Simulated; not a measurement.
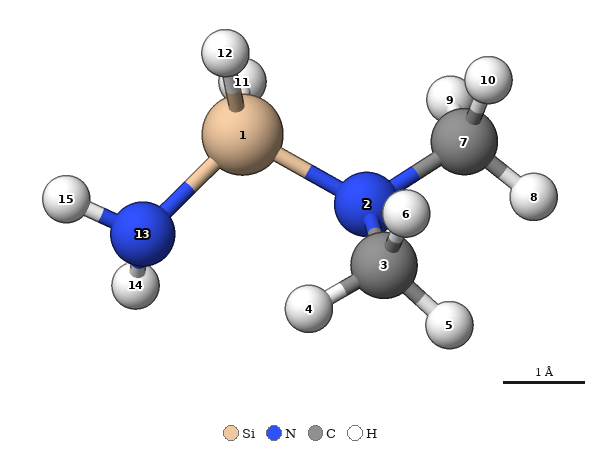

Figure 1. The starting structure (ball-and-stick view, seen at a tilt; atoms are numbered from 1 in the order of the input).

**Molecular dynamics of C₂H₁₀N₂Si (part 1 of 3)**

The run: molecular dynamics of C₂H₁₀N₂Si. Method and program: RKS PBE0-D4/STO-3G.

It belongs to a series of runs on one base structure; here: dynamics from the start. Figures and captions count atoms from 1; the log counts them from 0 in places.

### Input file
```yaml
crystal:
  periodic: [false, false, false]
  atoms:
    - { symbol: Si, position_ang: [0.007852, -0.145701, 0.086879] }
    - { symbol: "N", position_ang: [0.134745, -0.420871, 1.822733] }
    - { symbol: C, position_ang: [-1.159298, -0.413626, 2.547838] }
    - { symbol: H, position_ang: [-1.890588, -0.99795, 1.967471] }
    - { symbol: H, position_ang: [-1.039886, -0.88313, 3.539045] }
    - { symbol: H, position_ang: [-1.575884, 0.602018, 2.708733] }
    - { symbol: C, position_ang: [1.151991, 0.384054, 2.538817] }
    - { symbol: H, position_ang: [1.304677, -0.023802, 3.552554] }
    - { symbol: H, position_ang: [2.111518, 0.330401, 2.000776] }
    - { symbol: H, position_ang: [0.88426, 1.455256, 2.653403] }
    - { symbol: H, position_ang: [1.368813, -0.196262, -0.413839] }
    - { symbol: H, position_ang: [-0.576105, 1.123834, -0.30326] }
    - { symbol: "N", position_ang: [-1.098699, -1.387315, -0.494928] }
    - { symbol: H, position_ang: [-0.651334, -2.330757, -0.483952] }
    - { symbol: H, position_ang: [-1.35426, -1.225648, -1.494472] }
basis:
  gaussian: { orbitals: STO-3G }
hamiltonian:
  xc: pbe0
  dispersion: d4
md:
  timestep: 0.5
  n_steps: 166
  ensemble: nvt_langevin
  temperature: 300.0
  initial_velocities: maxwell_boltzmann
  seed: 481941
  friction: 0.001
```

Run as:
```bash
dft run input.yaml --threads 1 --pin off --max-ram 2048MiB --backend cpu --events-out ev --progress --plain --runs-dir out
```

### What the program printed
```
Engine: dft, x86_64-unknown-linux-gnu
Functional definition: PBE0
  parameter a = 0.25
  parameter kappa = 0.804
  parameter beta = 0.06672455060314922
  exchange = (1 - a)*pbe_x(kappa = kappa, mu = beta*pi^2/3) + a*exact_x
  correlation = pbe_c(beta = beta)
568 factors; integrals over basis functions are off by at most 1.1e-5 eV
mean field evaluation 1: about -12928.0011 eV, gradient 2.5e1 eV
mean field evaluation 2: about -12928.3770 eV, gradient 2.4e1 eV
mean field evaluation 4: about -12929.9541 eV, gradient 3.9e-1 eV
mean field evaluation 8: about -12929.9047 eV, gradient 2.4e-2 eV
mean field -12929.90473552 eV, -475.1652348261 hartree, gradient 2.8e-5 eV, S^2 0.000000; 0 other end points of the search recorded, 0 dependent functions left out
the calculation of the forces begins
reference -12929.90475588 eV, -475.1652355745 hartree; 25, 25 occupied and 14, 14 virtual orbitals, 568 factors
md step     0: t =     0.00 fs  T =   280.0 K  F+E_penalty+E_count = -12930.16983308 eV  E_kin = 0.542892 eV  (22 SCF iters)
these checks for a lower state are left out or cut short: starts, cluster_reference, orbital_swaps, neighbouring_geometries, increment
568 factors; integrals over basis functions are off by at most 1.1e-5 eV
mean field evaluation 16: about -12929.9414 eV, gradient 1.9e-3 eV
mean field -12929.89214557 eV, -475.1647721541 hartree, gradient 1.5e-5 eV, S^2 0.000000; 0 other end points of the search recorded, 0 dependent functions left out
the calculation of the forces begins
reference -12929.89216596 eV, -475.1647729032 hartree; 25, 25 occupied and 14, 14 virtual orbitals, 568 factors
md step     1: t =     0.50 fs  T =   274.3 K  F+E_penalty+E_count = -12930.15716428 eV  E_kin = 0.531761 eV  (26 SCF iters)
[... from here on the SCF iterations and repeated set-up lines of each step are left out, up to the last step ...]
md step     2: t =     1.00 fs  T =   254.4 K  F+E_penalty+E_count = -12930.12143355 eV  E_kin = 0.493312 eV  (26 SCF iters)
md step     3: t =     1.50 fs  T =   228.3 K  F+E_penalty+E_count = -12930.06966819 eV  E_kin = 0.442579 eV  (26 SCF iters)
md step     4: t =     2.00 fs  T =   196.4 K  F+E_penalty+E_count = -12930.01053870 eV  E_kin = 0.380853 eV  (26 SCF iters)
md step     5: t =     2.50 fs  T =   166.3 K  F+E_penalty+E_count = -12929.95227632 eV  E_kin = 0.322527 eV  (26 SCF iters)
md step     6: t =     3.00 fs  T =   139.5 K  F+E_penalty+E_count = -12929.90087114 eV  E_kin = 0.270491 eV  (26 SCF iters)
md step     7: t =     3.50 fs  T =   118.7 K  F+E_penalty+E_count = -12929.85866863 eV  E_kin = 0.230141 eV  (26 SCF iters)
md step     8: t =     4.00 fs  T =    99.3 K  F+E_penalty+E_count = -12929.82493127 eV  E_kin = 0.192462 eV  (26 SCF iters)
md step     9: t =     4.50 fs  T =    87.4 K  F+E_penalty+E_count = -12929.79924158 eV  E_kin = 0.169525 eV  (20 SCF iters)
md step    10: t =     5.00 fs  T =    81.9 K  F+E_penalty+E_count = -12929.78202857 eV  E_kin = 0.158867 eV  (20 SCF iters)
md step    11: t =     5.50 fs  T =    79.8 K  F+E_penalty+E_count = -12929.77357955 eV  E_kin = 0.154741 eV  (20 SCF iters)
md step    12: t =     6.00 fs  T =    80.1 K  F+E_penalty+E_count = -12929.77569333 eV  E_kin = 0.155323 eV  (19 SCF iters)
md step    13: t =     6.50 fs  T =    89.9 K  F+E_penalty+E_count = -12929.79020890 eV  E_kin = 0.174360 eV  (19 SCF iters)
md step    14: t =     7.00 fs  T =   106.1 K  F+E_penalty+E_count = -12929.81589925 eV  E_kin = 0.205698 eV  (19 SCF iters)
md step    15: t =     7.50 fs  T =   123.5 K  F+E_penalty+E_count = -12929.84892134 eV  E_kin = 0.239389 eV  (19 SCF iters)
md step    16: t =     8.00 fs  T =   143.6 K  F+E_penalty+E_count = -12929.88507073 eV  E_kin = 0.278494 eV  (19 SCF iters)
md step    17: t =     8.50 fs  T =   163.0 K  F+E_penalty+E_count = -12929.91964322 eV  E_kin = 0.316040 eV  (26 SCF iters)
md step    18: t =     9.00 fs  T =   177.1 K  F+E_penalty+E_count = -12929.94845506 eV  E_kin = 0.343470 eV  (26 SCF iters)
md step    19: t =     9.50 fs  T =   190.6 K  F+E_penalty+E_count = -12929.97014987 eV  E_kin = 0.369519 eV  (22 SCF iters)
md step    20: t =    10.00 fs  T =   200.0 K  F+E_penalty+E_count = -12929.98514673 eV  E_kin = 0.387780 eV  (26 SCF iters)
md step    21: t =    10.50 fs  T =   206.5 K  F+E_penalty+E_count = -12929.99376586 eV  E_kin = 0.400325 eV  (26 SCF iters)
md step    22: t =    11.00 fs  T =   208.1 K  F+E_penalty+E_count = -12929.99637679 eV  E_kin = 0.403441 eV  (26 SCF iters)
md step    23: t =    11.50 fs  T =   211.3 K  F+E_penalty+E_count = -12929.99295953 eV  E_kin = 0.409650 eV  (26 SCF iters)
md step    24: t =    12.00 fs  T =   203.4 K  F+E_penalty+E_count = -12929.98168008 eV  E_kin = 0.394379 eV  (26 SCF iters)
md step    25: t =    12.50 fs  T =   191.0 K  F+E_penalty+E_count = -12929.96223559 eV  E_kin = 0.370410 eV  (26 SCF iters)
md step    26: t =    13.00 fs  T =   175.5 K  F+E_penalty+E_count = -12929.93574164 eV  E_kin = 0.340318 eV  (26 SCF iters)
md step    27: t =    13.50 fs  T =   157.2 K  F+E_penalty+E_count = -12929.90443831 eV  E_kin = 0.304879 eV  (26 SCF iters)
md step    28: t =    14.00 fs  T =   147.3 K  F+E_penalty+E_count = -12929.87188783 eV  E_kin = 0.285621 eV  (26 SCF iters)
md step    29: t =    14.50 fs  T =   134.2 K  F+E_penalty+E_count = -12929.84219132 eV  E_kin = 0.260139 eV  (26 SCF iters)
md step    30: t =    15.00 fs  T =   126.9 K  F+E_penalty+E_count = -12929.82017068 eV  E_kin = 0.246113 eV  (26 SCF iters)
md step    31: t =    15.50 fs  T =   121.8 K  F+E_penalty+E_count = -12929.80822765 eV  E_kin = 0.236222 eV  (20 SCF iters)
md step    32: t =    16.00 fs  T =   121.8 K  F+E_penalty+E_count = -12929.80620803 eV  E_kin = 0.236095 eV  (26 SCF iters)
md step    33: t =    16.50 fs  T =   125.0 K  F+E_penalty+E_count = -12929.81175907 eV  E_kin = 0.242317 eV  (26 SCF iters)
md step    34: t =    17.00 fs  T =   129.2 K  F+E_penalty+E_count = -12929.82212258 eV  E_kin = 0.250423 eV  (25 SCF iters)
md step    35: t =    17.50 fs  T =   136.5 K  F+E_penalty+E_count = -12929.83448439 eV  E_kin = 0.264604 eV  (24 SCF iters)
md step    36: t =    18.00 fs  T =   143.3 K  F+E_penalty+E_count = -12929.84509646 eV  E_kin = 0.277780 eV  (25 SCF iters)
md step    37: t =    18.50 fs  T =   146.6 K  F+E_penalty+E_count = -12929.85105418 eV  E_kin = 0.284326 eV  (22 SCF iters)
md step    38: t =    19.00 fs  T =   147.7 K  F+E_penalty+E_count = -12929.85204432 eV  E_kin = 0.286322 eV  (25 SCF iters)
md step    39: t =    19.50 fs  T =   144.8 K  F+E_penalty+E_count = -12929.84969393 eV  E_kin = 0.280827 eV  (25 SCF iters)
md step    40: t =    20.00 fs  T =   142.8 K  F+E_penalty+E_count = -12929.84557128 eV  E_kin = 0.276923 eV  (25 SCF iters)
md step    41: t =    20.50 fs  T =   140.3 K  F+E_penalty+E_count = -12929.84003255 eV  E_kin = 0.271970 eV  (25 SCF iters)
md step    42: t =    21.00 fs  T =   135.8 K  F+E_penalty+E_count = -12929.83468866 eV  E_kin = 0.263372 eV  (25 SCF iters)
md step    43: t =    21.50 fs  T =   134.2 K  F+E_penalty+E_count = -12929.83092788 eV  E_kin = 0.260128 eV  (25 SCF iters)
md step    44: t =    22.00 fs  T =   133.6 K  F+E_penalty+E_count = -12929.82933982 eV  E_kin = 0.259033 eV  (25 SCF iters)
md step    45: t =    22.50 fs  T =   134.5 K  F+E_penalty+E_count = -12929.83120598 eV  E_kin = 0.260856 eV  (25 SCF iters)
md step    46: t =    23.00 fs  T =   139.0 K  F+E_penalty+E_count = -12929.83847952 eV  E_kin = 0.269433 eV  (25 SCF iters)
md step    47: t =    23.50 fs  T =   147.2 K  F+E_penalty+E_count = -12929.85146011 eV  E_kin = 0.285386 eV  (24 SCF iters)
md step    48: t =    24.00 fs  T =   156.8 K  F+E_penalty+E_count = -12929.86800233 eV  E_kin = 0.304016 eV  (25 SCF iters)
md step    49: t =    24.50 fs  T =   170.0 K  F+E_penalty+E_count = -12929.88501460 eV  E_kin = 0.329694 eV  (25 SCF iters)
md step    50: t =    25.00 fs  T =   177.3 K  F+E_penalty+E_count = -12929.89873697 eV  E_kin = 0.343693 eV  (25 SCF iters)
md step    51: t =    25.50 fs  T =   178.8 K  F+E_penalty+E_count = -12929.90605523 eV  E_kin = 0.346662 eV  (26 SCF iters)
md step    52: t =    26.00 fs  T =   180.2 K  F+E_penalty+E_count = -12929.90626339 eV  E_kin = 0.349450 eV  (26 SCF iters)
md step    53: t =    26.50 fs  T =   176.9 K  F+E_penalty+E_count = -12929.90051347 eV  E_kin = 0.343030 eV  (25 SCF iters)
md step    54: t =    27.00 fs  T =   168.9 K  F+E_penalty+E_count = -12929.89216791 eV  E_kin = 0.327489 eV  (25 SCF iters)
md step    55: t =    27.50 fs  T =   165.3 K  F+E_penalty+E_count = -12929.88461236 eV  E_kin = 0.320471 eV  (22 SCF iters)
md step    56: t =    28.00 fs  T =   161.2 K  F+E_penalty+E_count = -12929.87967055 eV  E_kin = 0.312586 eV  (26 SCF iters)
md step    57: t =    28.50 fs  T =   158.9 K  F+E_penalty+E_count = -12929.87710992 eV  E_kin = 0.308146 eV  (25 SCF iters)
md step    58: t =    29.00 fs  T =   156.5 K  F+E_penalty+E_count = -12929.87553466 eV  E_kin = 0.303422 eV  (26 SCF iters)
md step    59: t =    29.50 fs  T =   154.4 K  F+E_penalty+E_count = -12929.87374898 eV  E_kin = 0.299411 eV  (26 SCF iters)
md step    60: t =    30.00 fs  T =   153.5 K  F+E_penalty+E_count = -12929.87010139 eV  E_kin = 0.297620 eV  (26 SCF iters)
md step    61: t =    30.50 fs  T =   147.1 K  F+E_penalty+E_count = -12929.86390649 eV  E_kin = 0.285157 eV  (26 SCF iters)
md step    62: t =    31.00 fs  T =   145.0 K  F+E_penalty+E_count = -12929.85592366 eV  E_kin = 0.281162 eV  (26 SCF iters)
md step    63: t =    31.50 fs  T =   142.7 K  F+E_penalty+E_count = -12929.84691678 eV  E_kin = 0.276708 eV  (26 SCF iters)
md step    64: t =    32.00 fs  T =   138.4 K  F+E_penalty+E_count = -12929.83898573 eV  E_kin = 0.268431 eV  (26 SCF iters)
md step    65: t =    32.50 fs  T =   132.8 K  F+E_penalty+E_count = -12929.83419229 eV  E_kin = 0.257538 eV  (26 SCF iters)
md step    66: t =    33.00 fs  T =   132.9 K  F+E_penalty+E_count = -12929.83330843 eV  E_kin = 0.257694 eV  (26 SCF iters)
md step    67: t =    33.50 fs  T =   133.4 K  F+E_penalty+E_count = -12929.83565059 eV  E_kin = 0.258624 eV  (20 SCF iters)
md step    68: t =    34.00 fs  T =   136.1 K  F+E_penalty+E_count = -12929.83957396 eV  E_kin = 0.263789 eV  (26 SCF iters)
md step    69: t =    34.50 fs  T =   135.5 K  F+E_penalty+E_count = -12929.84450763 eV  E_kin = 0.262816 eV  (19 SCF iters)
md step    70: t =    35.00 fs  T =   141.4 K  F+E_penalty+E_count = -12929.85135516 eV  E_kin = 0.274171 eV  (20 SCF iters)
md step    71: t =    35.50 fs  T =   147.9 K  F+E_penalty+E_count = -12929.86116126 eV  E_kin = 0.286689 eV  (20 SCF iters)
md step    72: t =    36.00 fs  T =   155.0 K  F+E_penalty+E_count = -12929.87380430 eV  E_kin = 0.300607 eV  (26 SCF iters)
md step    73: t =    36.50 fs  T =   162.7 K  F+E_penalty+E_count = -12929.88745249 eV  E_kin = 0.315529 eV  (22 SCF iters)
md step    74: t =    37.00 fs  T =   169.1 K  F+E_penalty+E_count = -12929.89866817 eV  E_kin = 0.327833 eV  (26 SCF iters)
md step    75: t =    37.50 fs  T =   172.2 K  F+E_penalty+E_count = -12929.90437363 eV  E_kin = 0.333785 eV  (26 SCF iters)
md step    76: t =    38.00 fs  T =   168.9 K  F+E_penalty+E_count = -12929.90283209 eV  E_kin = 0.327564 eV  (26 SCF iters)
md step    77: t =    38.50 fs  T =   164.2 K  F+E_penalty+E_count = -12929.89387232 eV  E_kin = 0.318433 eV  (25 SCF iters)
md step    78: t =    39.00 fs  T =   156.8 K  F+E_penalty+E_count = -12929.87938797 eV  E_kin = 0.303946 eV  (24 SCF iters)
md step    79: t =    39.50 fs  T =   148.6 K  F+E_penalty+E_count = -12929.86372060 eV  E_kin = 0.288091 eV  (24 SCF iters)
md step    80: t =    40.00 fs  T =   142.3 K  F+E_penalty+E_count = -12929.85240318 eV  E_kin = 0.275866 eV  (25 SCF iters)
md step    81: t =    40.50 fs  T =   140.1 K  F+E_penalty+E_count = -12929.84969377 eV  E_kin = 0.271626 eV  (25 SCF iters)
md step    82: t =    41.00 fs  T =   142.9 K  F+E_penalty+E_count = -12929.85787416 eV  E_kin = 0.277146 eV  (25 SCF iters)
md step    83: t =    41.50 fs  T =   151.1 K  F+E_penalty+E_count = -12929.87599574 eV  E_kin = 0.292881 eV  (24 SCF iters)
md step    84: t =    42.00 fs  T =   164.3 K  F+E_penalty+E_count = -12929.89822993 eV  E_kin = 0.318543 eV  (25 SCF iters)
md step    85: t =    42.50 fs  T =   170.6 K  F+E_penalty+E_count = -12929.91732549 eV  E_kin = 0.330712 eV  (25 SCF iters)
md step    86: t =    43.00 fs  T =   173.5 K  F+E_penalty+E_count = -12929.92853318 eV  E_kin = 0.336492 eV  (25 SCF iters)
md step    87: t =    43.50 fs  T =   173.4 K  F+E_penalty+E_count = -12929.92918318 eV  E_kin = 0.336160 eV  (26 SCF iters)
md step    88: t =    44.00 fs  T =   168.5 K  F+E_penalty+E_count = -12929.92155544 eV  E_kin = 0.326738 eV  (26 SCF iters)
md step    89: t =    44.50 fs  T =   159.3 K  F+E_penalty+E_count = -12929.91030869 eV  E_kin = 0.308933 eV  (25 SCF iters)
md step    90: t =    45.00 fs  T =   155.2 K  F+E_penalty+E_count = -12929.89882341 eV  E_kin = 0.300825 eV  (26 SCF iters)
md step    91: t =    45.50 fs  T =   149.6 K  F+E_penalty+E_count = -12929.89046263 eV  E_kin = 0.290096 eV  (23 SCF iters)
md step    92: t =    46.00 fs  T =   148.7 K  F+E_penalty+E_count = -12929.88628476 eV  E_kin = 0.288338 eV  (26 SCF iters)
md step    93: t =    46.50 fs  T =   149.0 K  F+E_penalty+E_count = -12929.88425292 eV  E_kin = 0.288861 eV  (26 SCF iters)
md step    94: t =    47.00 fs  T =   147.2 K  F+E_penalty+E_count = -12929.88139052 eV  E_kin = 0.285323 eV  (26 SCF iters)
md step    95: t =    47.50 fs  T =   146.6 K  F+E_penalty+E_count = -12929.87706684 eV  E_kin = 0.284248 eV  (26 SCF iters)
md step    96: t =    48.00 fs  T =   147.8 K  F+E_penalty+E_count = -12929.87284562 eV  E_kin = 0.286604 eV  (26 SCF iters)
md step    97: t =    48.50 fs  T =   145.8 K  F+E_penalty+E_count = -12929.87076649 eV  E_kin = 0.282599 eV  (26 SCF iters)
md step    98: t =    49.00 fs  T =   148.8 K  F+E_penalty+E_count = -12929.87322337 eV  E_kin = 0.288574 eV  (26 SCF iters)
md step    99: t =    49.50 fs  T =   154.4 K  F+E_penalty+E_count = -12929.88049750 eV  E_kin = 0.299281 eV  (26 SCF iters)
md step   100: t =    50.00 fs  T =   159.7 K  F+E_penalty+E_count = -12929.89052000 eV  E_kin = 0.309663 eV  (26 SCF iters)
md step   101: t =    50.50 fs  T =   164.2 K  F+E_penalty+E_count = -12929.89972529 eV  E_kin = 0.318326 eV  (25 SCF iters)
md step   102: t =    51.00 fs  T =   167.9 K  F+E_penalty+E_count = -12929.90328690 eV  E_kin = 0.325474 eV  (25 SCF iters)
```

The PBE0-D4/STO-3G dynamics run behind this (15 atoms in its input) took 10 min of wall time on one thread of Intel Xeon Platinum 8259CL (Skylake/Cascade Lake), with a peak memory of 0.13 GiB. The host was shared, so the time is rough. The program was a development build.
